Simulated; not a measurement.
Molecular dynamics of GeAsH$_{6}$F (part 1 of 5)

- system: GeAsH$_{6}$F
- method: RKS PBE0-D4/def2-SVP

It belongs to a series of runs on one base structure; here: dynamics from the highest image of the converged band. Figures and captions count atoms from 1; the log counts them from 0 in places.

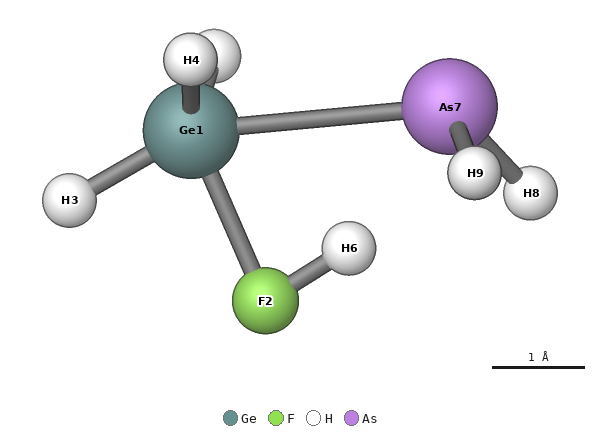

*The structure as given in the input (ball-and-stick view, seen at a tilt; atoms are numbered from 1 in the order of the input). Sticks mark near contacts.*

Bond lengths as drawn: As–Ge 2.87 Å, As–H 1.53 Å, F–Ge 2.03 Å, F–H 1.10 Å and Ge–H 1.53 to 1.54 Å.

Input file
```yaml
crystal:
  periodic: [false, false, false]
  atoms:
    - { symbol: Ge, position_ang: [-0.907856, -0.254611, -0.891519] }
    - { symbol: F, position_ang: [0.937692, -1.083415, -0.678512] }
    - { symbol: H, position_ang: [-1.091626, -1.362882, -1.94921] }
    - { symbol: H, position_ang: [-1.95922, -0.457771, 0.208413] }
    - { symbol: H, position_ang: [-0.878919, 1.113272, -1.577834] }
    - { symbol: H, position_ang: [0.989619, -0.348576, 0.131923] }
    - { symbol: As, position_ang: [0.403472, 1.078772, 1.286393] }
    - { symbol: H, position_ang: [1.904144, 1.310293, 1.119045] }
    - { symbol: H, position_ang: [0.602694, 0.004717, 2.351304] }
basis:
  gaussian: { orbitals: def2-SVP }
hamiltonian:
  xc: pbe0
  dispersion: d4
md:
  timestep: 0.5
  n_steps: 126
  ensemble: nve
  temperature: 300.0
  initial_velocities: maxwell_boltzmann
  seed: 6063
```

Machine: 2 threads of Intel Xeon (Sapphire Rapids), 16 GiB of memory available, shared host.

Launch command:
```bash
dft run input.yaml --threads 2 --pin off --max-ram 3072MiB --backend cpu --events-out ev --progress --plain --runs-dir out
```

Log
```
Engine: dft, x86_64-unknown-linux-gnu
Functional definition: PBE0
  parameter a = 0.25
  parameter kappa = 0.804
  parameter beta = 0.06672455060314922
  exchange = (1 - a)*pbe_x(kappa = kappa, mu = beta*pi^2/3) + a*exact_x
  correlation = pbe_c(beta = beta)
1144 factors; integrals over basis functions are off by at most 3.2e-4 eV
mean field evaluation 1: about -120137.2826 eV, gradient 2.8e1 eV
mean field evaluation 2: about -120135.9195 eV, gradient 4.1e1 eV
mean field evaluation 4: about -120138.4013 eV, gradient 1.7e0 eV
mean field evaluation 8: about -120138.4148 eV, gradient 5.1e-2 eV
mean field evaluation 16: about -120138.4148 eV, gradient 1.0e-5 eV
mean field -120138.41482907 eV, -4415.0053122260 hartree, gradient 1.0e-5 eV, S^2 0.000000; 0 other end points of the search recorded, 0 dependent functions left out
the calculation of the forces begins
reference -120138.41485413 eV, -4415.0053131469 hartree; 40, 40 occupied and 68, 68 virtual orbitals, 1144 factors
md step     0: t =     0.00 fs  T =   300.0 K  F+E_penalty+E_count = -120138.55781823 eV  E_kin = 0.271446 eV  conserved = -120138.28637224 eV  (26 SCF iters)
these checks for a lower state are left out or cut short: starts, cluster_reference, orbital_swaps, neighbouring_geometries, increment
1144 factors; integrals over basis functions are off by at most 3.2e-4 eV
mean field -120138.41099361 eV, -4415.0051712756 hartree, gradient 5.8e-5 eV, S^2 0.000000; 0 other end points of the search recorded, 0 dependent functions left out
the calculation of the forces begins
reference -120138.41101873 eV, -4415.0051721984 hartree; 40, 40 occupied and 68, 68 virtual orbitals, 1144 factors
md step     1: t =     0.50 fs  T =   295.5 K  F+E_penalty+E_count = -120138.55378055 eV  E_kin = 0.267376 eV  conserved = -120138.28640461 eV  (26 SCF iters)
[... from here on the SCF iterations and repeated set-up lines of each step are left out, up to the last step ...]
md step     2: t =     1.00 fs  T =   282.0 K  F+E_penalty+E_count = -120138.54154932 eV  E_kin = 0.255167 eV  conserved = -120138.28638213 eV  (26 SCF iters)
md step     3: t =     1.50 fs  T =   260.3 K  F+E_penalty+E_count = -120138.52180355 eV  E_kin = 0.235504 eV  conserved = -120138.28629909 eV  (25 SCF iters)
md step     4: t =     2.00 fs  T =   232.2 K  F+E_penalty+E_count = -120138.49622399 eV  E_kin = 0.210076 eV  conserved = -120138.28614765 eV  (26 SCF iters)
md step     5: t =     2.50 fs  T =   200.7 K  F+E_penalty+E_count = -120138.46756695 eV  E_kin = 0.181639 eV  conserved = -120138.28592766 eV  (26 SCF iters)
md step     6: t =     3.00 fs  T =   170.1 K  F+E_penalty+E_count = -120138.43960529 eV  E_kin = 0.153944 eV  conserved = -120138.28566104 eV  (26 SCF iters)
md step     7: t =     3.50 fs  T =   145.1 K  F+E_penalty+E_count = -120138.41672396 eV  E_kin = 0.131320 eV  conserved = -120138.28540407 eV  (26 SCF iters)
md step     8: t =     4.00 fs  T =   130.2 K  F+E_penalty+E_count = -120138.40302697 eV  E_kin = 0.117790 eV  conserved = -120138.28523714 eV  (26 SCF iters)
md step     9: t =     4.50 fs  T =   128.1 K  F+E_penalty+E_count = -120138.40112731 eV  E_kin = 0.115899 eV  conserved = -120138.28522783 eV  (23 SCF iters)
md step    10: t =     5.00 fs  T =   139.0 K  F+E_penalty+E_count = -120138.41115781 eV  E_kin = 0.125769 eV  conserved = -120138.28538918 eV  (23 SCF iters)
md step    11: t =     5.50 fs  T =   160.2 K  F+E_penalty+E_count = -120138.43059154 eV  E_kin = 0.144923 eV  conserved = -120138.28566865 eV  (26 SCF iters)
md step    12: t =     6.00 fs  T =   186.8 K  F+E_penalty+E_count = -120138.45502467 eV  E_kin = 0.169045 eV  conserved = -120138.28597928 eV  (26 SCF iters)
md step    13: t =     6.50 fs  T =   213.6 K  F+E_penalty+E_count = -120138.47948839 eV  E_kin = 0.193245 eV  conserved = -120138.28624295 eV  (26 SCF iters)
md step    14: t =     7.00 fs  T =   235.7 K  F+E_penalty+E_count = -120138.49965058 eV  E_kin = 0.213233 eV  conserved = -120138.28641730 eV  (26 SCF iters)
md step    15: t =     7.50 fs  T =   249.8 K  F+E_penalty+E_count = -120138.51251332 eV  E_kin = 0.226019 eV  conserved = -120138.28649422 eV  (26 SCF iters)
md step    16: t =     8.00 fs  T =   254.3 K  F+E_penalty+E_count = -120138.51660326 eV  E_kin = 0.230119 eV  conserved = -120138.28648388 eV  (26 SCF iters)
md step    17: t =     8.50 fs  T =   249.2 K  F+E_penalty+E_count = -120138.51186146 eV  E_kin = 0.225460 eV  conserved = -120138.28640185 eV  (26 SCF iters)
md step    18: t =     9.00 fs  T =   235.6 K  F+E_penalty+E_count = -120138.49942137 eV  E_kin = 0.213158 eV  conserved = -120138.28626315 eV  (26 SCF iters)
md step    19: t =     9.50 fs  T =   215.8 K  F+E_penalty+E_count = -120138.48136111 eV  E_kin = 0.195276 eV  conserved = -120138.28608557 eV  (26 SCF iters)
md step    20: t =    10.00 fs  T =   192.9 K  F+E_penalty+E_count = -120138.46041559 eV  E_kin = 0.174525 eV  conserved = -120138.28589035 eV  (27 SCF iters)
md step    21: t =    10.50 fs  T =   170.1 K  F+E_penalty+E_count = -120138.43962428 eV  E_kin = 0.153921 eV  conserved = -120138.28570309 eV  (26 SCF iters)
md step    22: t =    11.00 fs  T =   150.7 K  F+E_penalty+E_count = -120138.42191236 eV  E_kin = 0.136361 eV  conserved = -120138.28555120 eV  (29 SCF iters)
md step    23: t =    11.50 fs  T =   137.3 K  F+E_penalty+E_count = -120138.40965689 eV  E_kin = 0.124200 eV  conserved = -120138.28545719 eV  (29 SCF iters)
md step    24: t =    12.00 fs  T =   131.4 K  F+E_penalty+E_count = -120138.40433425 eV  E_kin = 0.118902 eV  conserved = -120138.28543191 eV  (24 SCF iters)
md step    25: t =    12.50 fs  T =   133.6 K  F+E_penalty+E_count = -120138.40634608 eV  E_kin = 0.120875 eV  conserved = -120138.28547152 eV  (23 SCF iters)
md step    26: t =    13.00 fs  T =   143.1 K  F+E_penalty+E_count = -120138.41507506 eV  E_kin = 0.129517 eV  conserved = -120138.28555812 eV  (29 SCF iters)
md step    27: t =    13.50 fs  T =   158.6 K  F+E_penalty+E_count = -120138.42915574 eV  E_kin = 0.143489 eV  conserved = -120138.28566632 eV  (29 SCF iters)
md step    28: t =    14.00 fs  T =   178.0 K  F+E_penalty+E_count = -120138.44687182 eV  E_kin = 0.161102 eV  conserved = -120138.28576964 eV  (29 SCF iters)
md step    29: t =    14.50 fs  T =   199.7 K  F+E_penalty+E_count = -120138.46656560 eV  E_kin = 0.180716 eV  conserved = -120138.28584968 eV  (29 SCF iters)
md step    30: t =    15.00 fs  T =   222.2 K  F+E_penalty+E_count = -120138.48693785 eV  E_kin = 0.201037 eV  conserved = -120138.28590037 eV  (26 SCF iters)
md step    31: t =    15.50 fs  T =   244.5 K  F+E_penalty+E_count = -120138.50715818 eV  E_kin = 0.221227 eV  conserved = -120138.28593151 eV  (26 SCF iters)
md step    32: t =    16.00 fs  T =   266.1 K  F+E_penalty+E_count = -120138.52673890 eV  E_kin = 0.240769 eV  conserved = -120138.28596987 eV  (26 SCF iters)
md step    33: t =    16.50 fs  T =   286.4 K  F+E_penalty+E_count = -120138.54516648 eV  E_kin = 0.259110 eV  conserved = -120138.28605600 eV  (26 SCF iters)
md step    34: t =    17.00 fs  T =   304.0 K  F+E_penalty+E_count = -120138.56134127 eV  E_kin = 0.275106 eV  conserved = -120138.28623494 eV  (26 SCF iters)
md step    35: t =    17.50 fs  T =   316.6 K  F+E_penalty+E_count = -120138.57298311 eV  E_kin = 0.286450 eV  conserved = -120138.28653269 eV  (26 SCF iters)
md step    36: t =    18.00 fs  T =   319.9 K  F+E_penalty+E_count = -120138.57638068 eV  E_kin = 0.289472 eV  conserved = -120138.28690883 eV  (26 SCF iters)
md step    37: t =    18.50 fs  T =   309.4 K  F+E_penalty+E_count = -120138.56717922 eV  E_kin = 0.279984 eV  conserved = -120138.28719564 eV  (26 SCF iters)
md step    38: t =    19.00 fs  T =   282.8 K  F+E_penalty+E_count = -120138.54299524 eV  E_kin = 0.255902 eV  conserved = -120138.28709315 eV  (25 SCF iters)
md step    39: t =    19.50 fs  T =   244.6 K  F+E_penalty+E_count = -120138.50768116 eV  E_kin = 0.221328 eV  conserved = -120138.28635365 eV  (25 SCF iters)
md step    40: t =    20.00 fs  T =   209.1 K  F+E_penalty+E_count = -120138.47432362 eV  E_kin = 0.189154 eV  conserved = -120138.28516954 eV  (25 SCF iters)
md step    41: t =    20.50 fs  T =   195.9 K  F+E_penalty+E_count = -120138.46161896 eV  E_kin = 0.177285 eV  conserved = -120138.28433382 eV  (25 SCF iters)
md step    42: t =    21.00 fs  T =   218.3 K  F+E_penalty+E_count = -120138.48213206 eV  E_kin = 0.197520 eV  conserved = -120138.28461234 eV  (26 SCF iters)
md step    43: t =    21.50 fs  T =   271.5 K  F+E_penalty+E_count = -120138.53156584 eV  E_kin = 0.245700 eV  conserved = -120138.28586591 eV  (25 SCF iters)
md step    44: t =    22.00 fs  T =   335.5 K  F+E_penalty+E_count = -120138.59079313 eV  E_kin = 0.303597 eV  conserved = -120138.28719586 eV  (26 SCF iters)
md step    45: t =    22.50 fs  T =   387.7 K  F+E_penalty+E_count = -120138.63869785 eV  E_kin = 0.350807 eV  conserved = -120138.28789091 eV  (26 SCF iters)
md step    46: t =    23.00 fs  T =   414.6 K  F+E_penalty+E_count = -120138.66298790 eV  E_kin = 0.375115 eV  conserved = -120138.28787316 eV  (26 SCF iters)
md step    47: t =    23.50 fs  T =   414.2 K  F+E_penalty+E_count = -120138.66216553 eV  E_kin = 0.374737 eV  conserved = -120138.28742851 eV  (26 SCF iters)
md step    48: t =    24.00 fs  T =   392.3 K  F+E_penalty+E_count = -120138.64179685 eV  E_kin = 0.354952 eV  conserved = -120138.28684524 eV  (26 SCF iters)
md step    49: t =    24.50 fs  T =   358.0 K  F+E_penalty+E_count = -120138.61022992 eV  E_kin = 0.323947 eV  conserved = -120138.28628247 eV  (26 SCF iters)
md step    50: t =    25.00 fs  T =   320.7 K  F+E_penalty+E_count = -120138.57598400 eV  E_kin = 0.290189 eV  conserved = -120138.28579531 eV  (27 SCF iters)
md step    51: t =    25.50 fs  T =   288.8 K  F+E_penalty+E_count = -120138.54666539 eV  E_kin = 0.261270 eV  conserved = -120138.28539583 eV  (27 SCF iters)
md step    52: t =    26.00 fs  T =   269.1 K  F+E_penalty+E_count = -120138.52861225 eV  E_kin = 0.243522 eV  conserved = -120138.28509051 eV  (27 SCF iters)
md step    53: t =    26.50 fs  T =   267.2 K  F+E_penalty+E_count = -120138.52668485 eV  E_kin = 0.241787 eV  conserved = -120138.28489787 eV  (27 SCF iters)
md step    54: t =    27.00 fs  T =   286.3 K  F+E_penalty+E_count = -120138.54392223 eV  E_kin = 0.259068 eV  conserved = -120138.28485415 eV  (27 SCF iters)
md step    55: t =    27.50 fs  T =   327.1 K  F+E_penalty+E_count = -120138.58097302 eV  E_kin = 0.295957 eV  conserved = -120138.28501581 eV  (27 SCF iters)
md step    56: t =    28.00 fs  T =   386.6 K  F+E_penalty+E_count = -120138.63527570 eV  E_kin = 0.349818 eV  conserved = -120138.28545788 eV  (25 SCF iters)
md step    57: t =    28.50 fs  T =   457.3 K  F+E_penalty+E_count = -120138.70004994 eV  E_kin = 0.413797 eV  conserved = -120138.28625268 eV  (26 SCF iters)
md step    58: t =    29.00 fs  T =   526.2 K  F+E_penalty+E_count = -120138.76349438 eV  E_kin = 0.476101 eV  conserved = -120138.28739298 eV  (26 SCF iters, 3 dispersion substeps)
md step    59: t =    29.50 fs  T =   575.6 K  F+E_penalty+E_count = -120138.80943063 eV  E_kin = 0.520809 eV  conserved = -120138.28862187 eV  (26 SCF iters, 3 dispersion substeps)
md step    60: t =    30.00 fs  T =   588.6 K  F+E_penalty+E_count = -120138.82185001 eV  E_kin = 0.532603 eV  conserved = -120138.28924722 eV  (25 SCF iters, 3 dispersion substeps)
md step    61: t =    30.50 fs  T =   560.5 K  F+E_penalty+E_count = -120138.79550261 eV  E_kin = 0.507164 eV  conserved = -120138.28833858 eV  (26 SCF iters, 3 dispersion substeps)
md step    62: t =    31.00 fs  T =   511.3 K  F+E_penalty+E_count = -120138.74842297 eV  E_kin = 0.462595 eV  conserved = -120138.28582772 eV  (25 SCF iters, 3 dispersion substeps)
md step    63: t =    31.50 fs  T =   482.7 K  F+E_penalty+E_count = -120138.72034841 eV  E_kin = 0.436730 eV  conserved = -120138.28361830 eV  (25 SCF iters, 3 dispersion substeps)
md step    64: t =    32.00 fs  T =   508.5 K  F+E_penalty+E_count = -120138.74413683 eV  E_kin = 0.460114 eV  conserved = -120138.28402302 eV  (25 SCF iters, 3 dispersion substeps)
md step    65: t =    32.50 fs  T =   582.7 K  F+E_penalty+E_count = -120138.81383447 eV  E_kin = 0.527235 eV  conserved = -120138.28659979 eV  (26 SCF iters, 3 dispersion substeps)
md step    66: t =    33.00 fs  T =   665.3 K  F+E_penalty+E_count = -120138.89077796 eV  E_kin = 0.601974 eV  conserved = -120138.28880365 eV  (26 SCF iters, 3 dispersion substeps)
md step    67: t =    33.50 fs  T =   718.5 K  F+E_penalty+E_count = -120138.93936341 eV  E_kin = 0.650123 eV  conserved = -120138.28924068 eV  (26 SCF iters, 3 dispersion substeps)
md step    68: t =    34.00 fs  T =   730.2 K  F+E_penalty+E_count = -120138.94905862 eV  E_kin = 0.660711 eV  conserved = -120138.28834729 eV  (26 SCF iters, 3 dispersion substeps)
md step    69: t =    34.50 fs  T =   710.9 K  F+E_penalty+E_count = -120138.93032649 eV  E_kin = 0.643272 eV  conserved = -120138.28705491 eV  (26 SCF iters, 3 dispersion substeps)
md step    70: t =    35.00 fs  T =   680.2 K  F+E_penalty+E_count = -120138.90141705 eV  E_kin = 0.615478 eV  conserved = -120138.28593913 eV  (26 SCF iters, 3 dispersion substeps)
md step    71: t =    35.50 fs  T =   656.4 K  F+E_penalty+E_count = -120138.87914709 eV  E_kin = 0.593965 eV  conserved = -120138.28518203 eV  (26 SCF iters, 3 dispersion substeps)
md step    72: t =    36.00 fs  T =   652.7 K  F+E_penalty+E_count = -120138.87538411 eV  E_kin = 0.590605 eV  conserved = -120138.28477912 eV  (26 SCF iters, 3 dispersion substeps)
md step    73: t =    36.50 fs  T =   676.3 K  F+E_penalty+E_count = -120138.89659008 eV  E_kin = 0.611893 eV  conserved = -120138.28469735 eV  (25 SCF iters, 3 dispersion substeps)
md step    74: t =    37.00 fs  T =   728.5 K  F+E_penalty+E_count = -120138.94406903 eV  E_kin = 0.659120 eV  conserved = -120138.28494900 eV  (25 SCF iters, 3 dispersion substeps)
md step    75: t =    37.50 fs  T =   804.7 K  F+E_penalty+E_count = -120139.01373515 eV  E_kin = 0.728126 eV  conserved = -120138.28560881 eV  (25 SCF iters, 3 dispersion substeps)
md step    76: t =    38.00 fs  T =   893.4 K  F+E_penalty+E_count = -120139.09515903 eV  E_kin = 0.808391 eV  conserved = -120138.28676796 eV  (26 SCF iters, 3 dispersion substeps)
md step    77: t =    38.50 fs  T =   975.1 K  F+E_penalty+E_count = -120139.17068497 eV  E_kin = 0.882304 eV  conserved = -120138.28838062 eV  (25 SCF iters, 3 dispersion substeps)
md step    78: t =    39.00 fs  T =  1024.7 K  F+E_penalty+E_count = -120139.21707977 eV  E_kin = 0.927129 eV  conserved = -120138.28995095 eV  (25 SCF iters, 3 dispersion substeps)
md step    79: t =    39.50 fs  T =  1021.0 K  F+E_penalty+E_count = -120139.21412678 eV  E_kin = 0.923846 eV  conserved = -120138.29028112 eV  (25 SCF iters, 3 dispersion substeps)
md step    80: t =    40.00 fs  T =   966.5 K  F+E_penalty+E_count = -120139.16259752 eV  E_kin = 0.874489 eV  conserved = -120138.28810811 eV  (25 SCF iters, 3 dispersion substeps)
md step    81: t =    40.50 fs  T =   901.7 K  F+E_penalty+E_count = -120139.10010621 eV  E_kin = 0.815837 eV  conserved = -120138.28426960 eV  (25 SCF iters, 3 dispersion substeps)
md step    82: t =    41.00 fs  T =   887.0 K  F+E_penalty+E_count = -120139.08503243 eV  E_kin = 0.802549 eV  conserved = -120138.28248359 eV  (24 SCF iters, 3 dispersion substeps)
md step    83: t =    41.50 fs  T =   948.9 K  F+E_penalty+E_count = -120139.14341297 eV  E_kin = 0.858568 eV  conserved = -120138.28484458 eV  (25 SCF iters, 3 dispersion substeps)
md step    84: t =    42.00 fs  T =  1052.4 K  F+E_penalty+E_count = -120139.24073023 eV  E_kin = 0.952200 eV  conserved = -120138.28853032 eV  (25 SCF iters, 3 dispersion substeps)
md step    85: t =    42.50 fs  T =  1138.5 K  F+E_penalty+E_count = -120139.32026634 eV  E_kin = 1.030100 eV  conserved = -120138.29016613 eV  (25 SCF iters, 3 dispersion substeps)
md step    86: t =    43.00 fs  T =  1174.7 K  F+E_penalty+E_count = -120139.35236123 eV  E_kin = 1.062894 eV  conserved = -120138.28946758 eV  (25 SCF iters, 3 dispersion substeps)
md step    87: t =    43.50 fs  T =  1165.8 K  F+E_penalty+E_count = -120139.34261488 eV  E_kin = 1.054811 eV  conserved = -120138.28780386 eV  (25 SCF iters, 3 dispersion substeps)
md step    88: t =    44.00 fs  T =  1135.6 K  F+E_penalty+E_count = -120139.31372869 eV  E_kin = 1.027479 eV  conserved = -120138.28624986 eV  (25 SCF iters, 3 dispersion substeps)
md step    89: t =    44.50 fs  T =  1109.2 K  F+E_penalty+E_count = -120139.28886254 eV  E_kin = 1.003660 eV  conserved = -120138.28520217 eV  (25 SCF iters, 3 dispersion substeps)
md step    90: t =    45.00 fs  T =  1104.9 K  F+E_penalty+E_count = -120139.28438757 eV  E_kin = 0.999696 eV  conserved = -120138.28469121 eV  (25 SCF iters, 3 dispersion substeps)
md step    91: t =    45.50 fs  T =  1131.5 K  F+E_penalty+E_count = -120139.30851581 eV  E_kin = 1.023846 eV  conserved = -120138.28467004 eV  (25 SCF iters, 3 dispersion substeps)
md step    92: t =    46.00 fs  T =  1189.7 K  F+E_penalty+E_count = -120139.36158838 eV  E_kin = 1.076441 eV  conserved = -120138.28514696 eV  (25 SCF iters, 3 dispersion substeps)
```

Cost: the PBE0-D4/def2-SVP dynamics run behind this (9 atoms in its input) took 5.6 min of wall time on 2 threads of Intel Xeon Platinum 8488C (Sapphire Rapids). The machine was shared with other jobs. The program was a development build.
